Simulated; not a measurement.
# Run report: KCoHg, single-point calculation

KCoHg (6 atoms in the cell), computed with DFT PBE, scalar-relativistic, plane waves, PAW, spin-polarised.

The structure was made by swapping elements on the sites of another compound; it need not be a known phase. It belongs to a series of runs on one base structure; here: matlockite type (P4/nmm, No. 129). Figures and captions count atoms from 1; the log counts them from 0 in places.

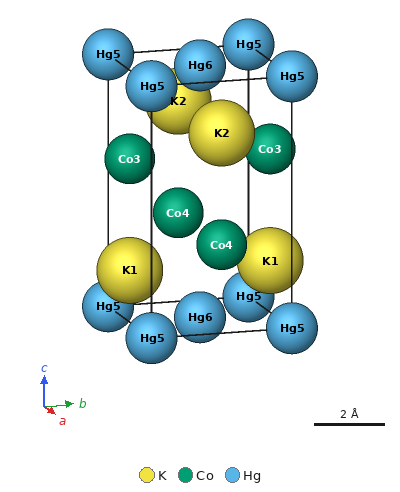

Figure 1. The structure as given in the input (spheres-only view of the cell of the calculation, seen slightly off an axis; atoms are numbered from 1 in the order of the input). An atom can appear more than once, as a periodic image.

Results in brief:

```json
{"quantity": "outcome", "value": "converged"}
{"quantity": "space group (tolerance 0.01 Å)", "value": "P4/nmm (129)"}
{"quantity": "electrons treated", "value": "92"}
{"quantity": "free energy", "value": "−40943.2370 eV"}
{"quantity": "Fermi energy", "value": "11.210 eV"}
{"quantity": "gap on the k-point mesh", "value": "none (metallic)"}
{"quantity": "net moment of the cell", "value": "3.84 μB"}
{"quantity": "integrated absolute moment", "value": "4.47 μB"}
{"quantity": "pressure", "value": "23.35 GPa"}
{"quantity": "largest force (length of the vector)", "value": "6.090 eV/Å"}
{"quantity": "hardware", "value": "1 thread of Arm Neoverse V2, 24 GiB of memory available, shared host"}
{"quantity": "wall time", "value": "36 s"}
{"quantity": "peak memory", "value": "0.53 GiB"}
```

Remarks:

Spin–orbit coupling is left out, which matters for Hg. The cell is under a pressure of 23 GPa at this level, so it is not at its equilibrium volume.

Input:
```yaml
crystal:
  lattice:
    - [4.2150397616, 0.0, 0.0]
    - [0.0, 4.2150397616, 0.0]
    - [0.0, 0.0, 7.4179444093]
  atoms:
    - { symbol: K, position: [0.5, 0.0, 0.2055] }
    - { symbol: K, position: [0.0, 0.5, 0.7945] }
    - { symbol: Co, position: [0.5, 0.0, 0.6485], spin: 3.0 }
    - { symbol: Co, position: [0.0, 0.5, 0.3515], spin: 3.0 }
    - { symbol: Hg, position: [0.0, 0.0, 0.0] }
    - { symbol: Hg, position: [0.5, 0.5, 0.0] }
basis:
  ecutwfc: 420
kpoints:
  mp_grid: { grid: [4, 4, 4] }
hamiltonian:
  xc: pbe
scf:
  occupations: { method: gaussian, width: 0.1 }
  lower_state_search: "off"
output:
  forces: true
  stress: true
  eigenvalues: true
  populations: true
magnetization:
  spin_polarized: true
```

Run as:
```bash
dft run input.yaml --threads 1 --pin off --max-ram 2560MiB --backend cpu --events-out ev --progress --plain --runs-dir out
```

Output:
```
Engine: dft, aarch64-unknown-linux-gnu
Pseudopotentials: kind: paw
Pseudopotential: K, paw, valence charge 9, recommended cutoff 420 eV (normal), K.paw
Pseudopotential: Co, paw, valence charge 17, recommended cutoff 420 eV (normal), Co.paw
Pseudopotential: Hg, paw, valence charge 20, recommended cutoff 420 eV (normal), Hg.paw
Functional definition: PBE
  parameter kappa = 0.804
  parameter beta = 0.06672455060314922
  exchange = pbe_x(kappa = kappa, mu = beta*pi^2/3)
  correlation = pbe_c(beta = beta)
Crystal: 6 atoms, lattice volume = 131.791 Å³
Basis set: ecut = 420 eV, 2541 PW (Γ), exchange–correlation on 60×60×100 points (8 copies of the dense FFT grid, shifted against one another)
Bands: 59, of which v1, the nominal top of the filled ones, is band 46 counted from 1 (45 counted from 0)
Symmetry: 16 space group operations
Space group: P4/nmm (ITA 129), of the structure as read, at distance tolerance 5.1e-5 Å
Magnetic group: BNS 129.411 (UNI 1071), of the structure as read, at distance tolerance 5.1e-5 Å
k-points: 18 of 64
Non-local potential: K, projectors of the file, l = 0: 3, l = 1: 2, l = 2: 2
Non-local potential: Co, projectors of the file, l = 0: 3, l = 1: 2, l = 2: 3, l = 3: 1
Non-local potential: Hg, projectors of the file, l = 0: 3, l = 1: 2, l = 2: 2, l = 3: 1
PAW form: soft (Blöchl's): semilocal exchange-correlation on the pseudo side does not see the compensation charge
PAW one-centre angular grid: K, 110 points (default); XC on 64 Gauss nodes
PAW one-centre angular grid: Co, 590 points (default); XC on 64 Gauss nodes
PAW one-centre angular grid: Hg, 590 points (default); XC on 64 Gauss nodes
Initial density: superposition of atomic densities (chi_scale 0.1, normalization cell, long waves kept (reshape's long-wave potential 0.13 eV rms))
Starting moments: Σ|m| = 6 μB on 2 of 6 sites
Initial wavefunctions: pseudopotential atomic-orbital guess
Functional: x = pbe(κ = 0.804, μ = 0.2195149727645171), c = pbe(β = 0.06672455060314922)
SCF iter   1: F=—  HF=-40963.985566 eV  |F-HF|=—  |Δ(HF+E_count)|=         —  Δρ=3.20e-1 (↑6.35e-2 ↓3.20e-1)  dr2=2.22e2  dr2_m=2.84e1  M=0.349 μB ∫|m|=0.575 μB  β_m=0.30  ethr=3.10e-3  ⟨swp⟩=8.3  Hψ=8648  notcnv=0  defer=13
preconditioner: auto → Resta (q_TF=auto, 2.570 Å⁻¹)  ε∞=7.0  [insulator: Δε(μ)=0.129 eV  Ē_g=9.897 eV  σ=0.100 eV  W_gap=0.64  n_scr=38 (ndim 8)  ℏωp=24.2 eV  f_vac=0.001  D(μ)=1.74/eV (n_scr^D=6)  ε∞_Penn≈7.0]
spin=Collinear: Resta preconditioning applied to the charge; magnetization (m = ρ↑ − ρ↓) channel mixes plain (no charge-response kernel on spin).
SCF iter   2: F=—  HF=-40954.283106 eV  |F-HF|=—  |Δ(HF+E_count)|=    9.70e0  Δρ=2.12e-1 (↑1.54e-1 ↓2.12e-1)  dr2=1.24e2  dr2_m=1.25e0  M=7.240 μB ∫|m|=8.005 μB  β_m=0.30  ethr=3.10e-3  ⟨swp⟩=4.0  Hψ=5075  notcnv=0  defer=214
preconditioner: auto → Kerker (q_TF=auto, 2.570 Å⁻¹)  [metal: Δε(μ)=0.069 eV  Ē_g=10.185 eV  σ=0.100 eV  W_gap=0.37  n_scr=38 (ndim 8)  ℏωp=24.2 eV  f_vac=0.004  D(μ)=4.57/eV (n_scr^D=36)]
spin=Collinear: Kerker preconditioning applied to the charge; magnetization (m = ρ↑ − ρ↓) channel mixes plain (no charge-response kernel on spin).
SCF iter   3: F=—  HF=-40944.550712 eV  |F-HF|=—  |Δ(HF+E_count)|=    9.73e0  Δρ=9.49e-2 (↑4.85e-2 ↓9.49e-2)  dr2=1.38e1  dr2_m=5.84e0  M=3.593 μB ∫|m|=3.951 μB  β_m=0.30  ethr=3.10e-3  ⟨swp⟩=3.7  Hψ=4988  notcnv=0  defer=176
Mixer restart at iter 3: flushing history
spin-set hold released at iteration 3 (the charge has settled, or the pull on large starting moments outlasts its swing): the magnetisation degrees of freedom join the quasi-Newton model from the next iteration; the mixer history was flushed
SCF iter   4: F=—  HF=-40943.944801 eV  |F-HF|=—  |Δ(HF+E_count)|=   6.06e-1  Δρ=4.83e-2 (↑4.83e-2 ↓2.60e-2)  dr2=4.82e0  dr2_m=1.34e0  M=3.867 μB ∫|m|=4.616 μB  β_m=0.39  ethr=3.10e-3  ⟨swp⟩=2.4  Hψ=3031  notcnv=0  defer=180
SCF iter   5: F=—  HF=-40943.886763 eV  |F-HF|=—  |Δ(HF+E_count)|=   5.80e-2  Δρ=6.73e-2 (↑1.08e-2 ↓6.73e-2)  dr2=8.20e0  dr2_m=1.67e0  M=3.444 μB ∫|m|=3.787 μB  β_m=0.31  ethr=3.10e-3  ⟨swp⟩=2.2  Hψ=3146  notcnv=0  defer=161
SCF iter   6: F=—  HF=-40943.289718 eV  |F-HF|=—  |Δ(HF+E_count)|=   5.97e-1  Δρ=1.26e-2 (↑8.20e-3 ↓1.26e-2)  dr2=7.19e-1  dr2_m=1.51e-2  M=3.811 μB ∫|m|=4.454 μB  β_m=0.64  ethr=3.10e-3  ⟨swp⟩=2.9  Hψ=2772  notcnv=0  defer=171
SCF iter   7: F=—  HF=-40943.232412 eV  |F-HF|=—  |Δ(HF+E_count)|=   5.73e-2  Δρ=8.64e-3 (↑2.68e-3 ↓8.64e-3)  dr2=1.37e-1  dr2_m=2.67e-2  M=3.843 μB ∫|m|=4.419 μB  β_m=0.60  ethr=7.81e-4  ⟨swp⟩=2.3  Hψ=2738  notcnv=0  defer=177
SCF iter   8: F=—  HF=-40943.221888 eV  |F-HF|=—  |Δ(HF+E_count)|=   1.05e-2  Δρ=4.99e-3 (↑3.24e-3 ↓4.99e-3)  dr2=7.65e-2  dr2_m=6.51e-3  M=3.843 μB ∫|m|=4.376 μB  β_m=0.80  ethr=1.49e-4  ⟨swp⟩=2.0  Hψ=2353  notcnv=0  defer=177
SCF iter   9: F=—  HF=-40943.224191 eV  |F-HF|=—  |Δ(HF+E_count)|=   2.30e-3  Δρ=4.77e-3 (↑1.37e-3 ↓4.77e-3)  dr2=3.98e-2  dr2_m=3.94e-3  M=3.844 μB ∫|m|=4.393 μB  β_m=0.83  ethr=8.31e-5  ⟨swp⟩=2.0  Hψ=2316  notcnv=0  defer=177
SCF iter  10: F=—  HF=-40943.225294 eV  |F-HF|=—  |Δ(HF+E_count)|=   1.10e-3  Δρ=1.91e-3 (↑5.89e-4 ↓1.91e-3)  dr2=1.70e-3  dr2_m=1.04e-3  M=3.844 μB ∫|m|=4.457 μB  β_m=0.91  ethr=4.32e-5  ⟨swp⟩=1.9  Hψ=2555  notcnv=0  defer=177
SCF iter  11: F=—  HF=-40943.232109 eV  |F-HF|=—  |Δ(HF+E_count)|=   6.81e-3  Δρ=1.96e-3 (↑1.87e-4 ↓1.96e-3)  dr2=2.14e-3  dr2_m=1.11e-3  M=3.844 μB ∫|m|=4.465 μB  β_m=0.58  ethr=1.85e-6  ⟨swp⟩=2.0  Hψ=3590  notcnv=0  defer=177
SCF iter  12: F=—  HF=-40943.236832 eV  |F-HF|=—  |Δ(HF+E_count)|=   4.72e-3  Δρ=1.12e-3 (↑5.25e-4 ↓1.12e-3)  dr2=6.42e-4  dr2_m=5.56e-4  M=3.844 μB ∫|m|=4.471 μB  β_m=0.70  ethr=1.85e-6  ⟨swp⟩=2.1  Hψ=3557  notcnv=0  defer=177
SCF iter  13: F=—  HF=-40943.237041 eV  |F-HF|=—  |Δ(HF+E_count)|=   2.09e-4  Δρ=3.18e-4 (↑1.64e-4 ↓3.18e-4)  dr2=9.36e-5  dr2_m=5.72e-5  M=3.844 μB ∫|m|=4.469 μB  β_m=0.85  ethr=6.98e-7  ⟨swp⟩=2.0  Hψ=2983  notcnv=0  defer=177
SCF iter  14: F=—  HF=-40943.236993 eV  |F-HF|=—  |Δ(HF+E_count)|=   4.77e-5  Δρ=2.56e-4 (↑5.45e-5 ↓2.56e-4)  dr2=3.12e-5  dr2_m=1.85e-5  M=3.844 μB ∫|m|=4.465 μB  β_m=0.92  ethr=1.02e-7  ⟨swp⟩=2.0  Hψ=3400  notcnv=0  defer=177
SCF iter  15: F=—  HF=-40943.237048 eV  |F-HF|=—  |Δ(HF+E_count)|=   5.48e-5  Δρ=8.16e-5 (↑3.44e-5 ↓8.16e-5)  dr2=1.47e-5  dr2_m=7.88e-7  M=3.844 μB ∫|m|=4.467 μB  β_m=0.93  ethr=3.39e-8  ⟨swp⟩=2.0  Hψ=3563  notcnv=0  defer=177
SCF iter  16: F=—  HF=-40943.237046 eV  |F-HF|=—  |Δ(HF+E_count)|=   2.34e-6  Δρ=4.60e-5 (↑1.23e-5 ↓4.60e-5)  dr2=1.93e-6  dr2_m=5.16e-7  M=3.844 μB ∫|m|=4.465 μB  β_m=0.90  ethr=1.60e-8  ⟨swp⟩=2.0  Hψ=2326  notcnv=0  defer=177
SCF iter  17: F=—  HF=-40943.237047 eV  |F-HF|=—  |Δ(HF+E_count)|=   1.37e-6  Δρ=1.84e-5 (↑5.22e-6 ↓1.84e-5)  dr2=4.85e-7  dr2_m=6.72e-8  M=3.844 μB ∫|m|=4.466 μB  β_m=0.94  ethr=2.09e-9  ⟨swp⟩=2.0  Hψ=3411  notcnv=0  defer=177
SCF iter  18: F=-40943.237047 eV  HF=-40943.237047 eV  |F-HF|=6.15e-9  |Δ(HF+E_count)|=   3.61e-8  Δρ=5.49e-6 (↑1.18e-6 ↓5.49e-6)  dr2=1.84e-8  dr2_m=9.24e-9  M=3.844 μB ∫|m|=4.466 μB  ethr=1.09e-10  ⟨swp⟩=10.1  Hψ=9071  notcnv=0
SCF 1 converged in 18 iterations: F = -40943.237047 eV  dr2 = 1.84e-8
  greatest PAW one-centre occupation: 1.003 electrons in one spin orbital (limit 2), on the Co atom at site 3 (counted from 0), in its partial waves of l = 1
```

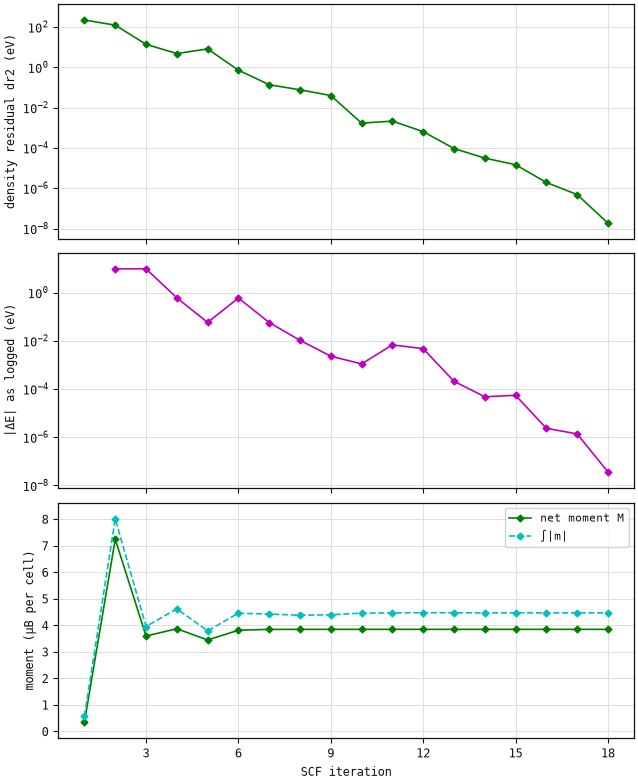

Figure 2. Convergence of the self-consistent field: density residual dr2, size of the energy change and magnetic moment against the SCF iteration. The residual falls almost steadily, with no more than small rises. The net moment goes from 0.3 to 3.8 μB per cell, with excursions between 0.3 and 7.2 on the way.

```
SCF converged after 18 iterations
Magnetization: 3.8438 μB (47.9219 up, 44.0781 down)
Absolute magnetization: 4.4675 μB (∫|ρ↑−ρ↓|, with the PAW one-centre terms)
Spin contamination: 0.2116 ħ² per cell (⟨S²⟩ above its minimum at these occupations)
Per-site moments (μB) at R_I (Å): [(-0.015543634860913026, 1.0729280840265416), (-0.015543634860912831, 1.0729280840265414), (2.056731792660272, 1.3081006655162606), (2.056731792660274, 1.3081006655162606), (0.008253521017298522, 1.0729280840265414), (0.008253521017298586, 1.0729280840265414)]
Free energy (F): -40943.237047 eV
Harris-Foulkes:  -40943.237047 eV  (|F-HF|=6.15e-9)
Internal energy: -40943.205755 eV  (E = F + TS)
E sigma→0 (E₀):  -40943.221401 eV
Entropy (-TS):   -0.031292 eV (-5.215 meV/atom)
Fermi energy:    11.209928 eV
--- Per-component energies (eV) ---
  E_band       = -1777.125377
  E_kinetic    = 2643.732226
  E_local      = -15633.739017  (includes V_loc(G=0)·N_el)
  E_nonlocal   = 1107.326606
  E_hartree    = 6664.779582
  E_xc         = -1029.509760
  E_vxc        = -1265.130564  (∫ρ·V_xc dr)
  E_paw        = -24505.700836  (= ΣΔE_a)
  E_vpaw       = -1958.883726  (= ΣTr[D̂ρ^β])
  E_aug_tail   = 0.001994  (compensation charges beyond the density's cutoff)
  E_ewald      = -10190.096550
  E_smearing   = -0.031292  (= −TS)
  E_closure    = -0.000000  (closes the sum)
  Σ components = -40943.237047   (vs F -40943.237047, Δ=0.00e0)
--- Forces (eV/Å), atoms counted from 1 ---
  atom   1  K      0.00000000     0.00000000     6.09029756
  atom   2  K      0.00000000     0.00000000    -6.09029756
  atom   3  Co     0.00000000     0.00000000    -0.14679421
  atom   4  Co     0.00000000     0.00000000     0.14679421
  atom   5  Hg     0.00000000     0.00000000    -0.00000000
  atom   6  Hg     0.00000000     0.00000000     0.00000000
  max |Σ_I F_I| component: 8.88e-16 eV/Å
--- Stress (GPa, compression-positive) ---
       25.758517       0.000000       0.000000
        0.000000      25.758517       0.000000
        0.000000       0.000000      18.535026
  P = ⅓ Tr σ = 23.3507 GPa (233.507 kbar)
--- Band table (eV; the first three rows and the last of 36) ---
  k-point 0 ↑: bands = ["-104.7112", "-104.7082", "-84.4342", "-84.4342", "-53.2160", "-53.2160", "-53.1662", "-53.1662", "-53.1654", "-53.1564", "-47.7942", "-47.7942", "-47.7936", "-47.7936", "-47.6748", "-47.6742", "-19.3414", "-19.3098", "-3.5454", "-3.3063", "-3.2739", "-3.2739", "-3.1633", "-3.1633", "1.7960", "2.5616", "2.8240", "3.4070", "3.4070", "3.5915", "3.8115", "3.8115", "3.9687", "4.1360", "4.7437", "8.5571", "8.6401", "8.7735", "8.8189", "8.9445", "8.9445", "9.1417", "9.1417", "9.4620", "9.5129", "9.6590", "9.8004", "10.8131", "12.6278", "12.6278", "14.0711", "15.4429", "15.4429", "15.4807", "16.2336", "16.8929", "16.8929", "17.5672", "17.8977"]
  k-point 1 ↑: bands = ["-104.7112", "-104.7082", "-84.4342", "-84.4342", "-53.2160", "-53.2160", "-53.1662", "-53.1662", "-53.1654", "-53.1564", "-47.7942", "-47.7942", "-47.7936", "-47.7936", "-47.6748", "-47.6742", "-19.3410", "-19.3101", "-3.5386", "-3.3163", "-3.2747", "-3.2747", "-3.1624", "-3.1624", "1.7960", "2.5654", "2.8262", "3.4060", "3.4060", "3.5926", "3.8114", "3.8114", "3.9687", "4.2046", "4.7437", "7.7578", "8.5607", "8.7646", "8.9667", "8.9667", "9.1309", "9.1309", "9.4020", "9.5077", "9.5870", "9.6641", "10.3054", "10.8110", "12.6092", "12.6092", "13.8062", "14.0324", "15.2294", "15.2294", "17.3638", "17.3638", "17.6119", "17.8904", "18.1913"]
  k-point 2 ↑: bands = ["-104.7112", "-104.7082", "-84.4342", "-84.4342", "-53.2160", "-53.2160", "-53.1662", "-53.1662", "-53.1654", "-53.1564", "-47.7942", "-47.7942", "-47.7936", "-47.7936", "-47.6748", "-47.6742", "-19.3407", "-19.3104", "-3.5312", "-3.3270", "-3.2755", "-3.2755", "-3.1615", "-3.1615", "1.7960", "2.5690", "2.8284", "3.4050", "3.4050", "3.5937", "3.8112", "3.8112", "3.9687", "4.2799", "4.7437", "7.3632", "8.5646", "8.7553", "8.9936", "8.9936", "9.1155", "9.1155", "9.4176", "9.5029", "9.6304", "9.6689", "10.8089", "11.4127", "12.4278", "12.5906", "12.5906", "13.9960", "15.0727", "15.0727", "17.8066", "17.8833", "17.8951", "17.8951", "18.6307"]
  k-point 17 ↓: bands = ["-104.7065", "-104.7065", "-82.1717", "-82.1717", "-53.2158", "-53.2158", "-53.1570", "-53.1570", "-53.1558", "-53.1558", "-45.5502", "-45.5502", "-45.5494", "-45.5494", "-45.5074", "-45.5074", "-19.3203", "-19.3203", "-3.5353", "-3.5353", "-3.2512", "-3.2512", "-3.2007", "-3.2007", "2.2353", "2.2353", "2.8681", "2.8681", "3.4084", "3.4084", "3.6603", "3.6603", "3.9671", "3.9671", "8.5390", "8.5390", "9.5063", "9.5063", "10.3767", "10.3767", "10.8847", "10.8847", "10.9745", "10.9745", "11.6120", "11.6120", "11.6123", "11.6123", "12.0254", "12.0254", "12.4770", "12.4770", "15.3737", "15.3737", "15.9952", "15.9952", "17.2125", "17.2125", "18.4357"]
--- Löwdin populations: 6 sites ---
  site symbol       q [e]    m [muB]
     0      K      8.6858    -0.0361
     1      K      8.6858    -0.0361
     2     Co     17.0326     2.0862
     3     Co     17.0326     2.0862
     4     Hg     19.6059     0.0338
     5     Hg     19.6059     0.0338
  spilling = 0.014690 (of n_electrons = 92.000000)
```

File populations.tsv:
```
# site	symbol	l	j	q_up	q_dn
# orbitals = lowdin
# n_electrons = 92.000000
# spilling = 0.014690
0	K	0_3S	-	0.993460	0.993549
0	K	0_4S	-	0.340730	0.377550
0	K	1_3P	-	2.990660	2.989818
1	K	0_3S	-	0.993460	0.993549
1	K	0_4S	-	0.340730	0.377550
1	K	1_3P	-	2.990660	2.989818
2	Co	0_3S	-	0.995772	0.996041
2	Co	0_4S	-	0.630609	0.542901
2	Co	1_3P	-	2.999103	2.998882
2	Co	2_3D	-	4.933896	2.935399
3	Co	0_3S	-	0.995772	0.996041
3	Co	0_4S	-	0.630609	0.542901
3	Co	1_3P	-	2.999103	2.998882
3	Co	2_3D	-	4.933896	2.935399
4	Hg	0_5S	-	0.988593	0.988637
4	Hg	0_6S	-	0.855635	0.824815
4	Hg	1_5P	-	2.998532	2.998601
4	Hg	2_5D	-	4.977078	4.974000
5	Hg	0_5S	-	0.988593	0.988637
5	Hg	0_6S	-	0.855635	0.824815
5	Hg	1_5P	-	2.998532	2.998601
5	Hg	2_5D	-	4.977078	4.974000
```

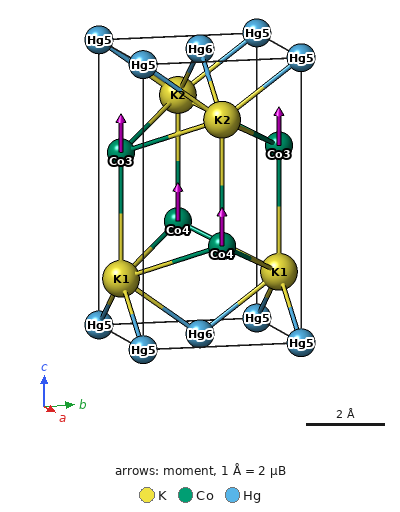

Figure 3. Magnetic moments of the sites as pink arrows (ball-and-stick view of the cell of the calculation, seen slightly off an axis; atoms are numbered from 1 in the order of the input); small moments hardly show. The run is collinear, so the axis drawn is arbitrary. Site moments: Co3, Co4 (2.06 μB). They are counted near the atoms and needn't add up to the moment of the cell.

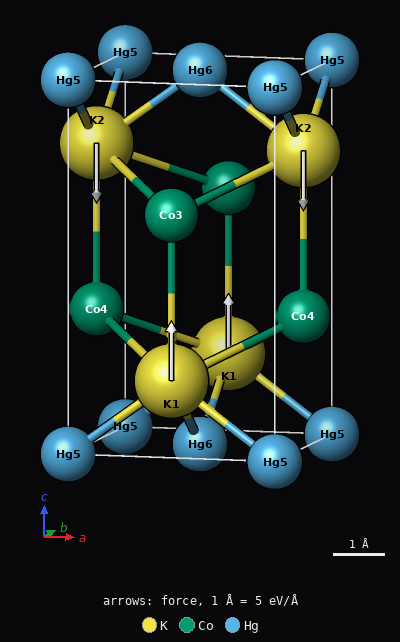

Figure 4. Forces on the atoms as white arrows (ball-and-stick view of the cell of the calculation, seen slightly off an axis; atoms are numbered from 1 in the order of the input); the smallest are left out. The largest act on K1, K2 (6.09 eV/Å). The geometry is not a stationary point of this energy.
